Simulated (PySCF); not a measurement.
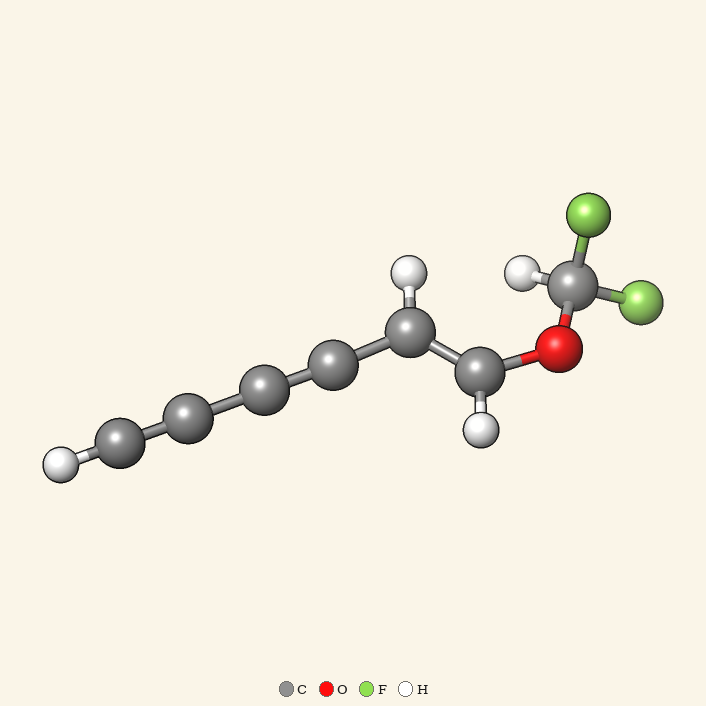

Geometry: an image of a reaction path computed with GFN2-xTB, not a minimum. Properties computed with PBE0/pcSseg-1, gas phase (PySCF 2.14.0).

Computed properties:

The species is C7H4F2O (`C#CC#C/C=C/OC(F)F`).
- dipole moment: 1.75 D
- HOMO energy (Kohn–Sham orbital): −6.96 eV
- LUMO energy (Kohn–Sham orbital): −1.72 eV
- HOMO–LUMO gap: 5.24 eV

The PBE0/pcSseg-1 NMR shielding run behind this (14 atoms in its input) took 24 s on one thread of Intel Xeon Platinum 8375C, with a peak memory of 0.82 GiB. The host was shared with other jobs, which can slow a run.
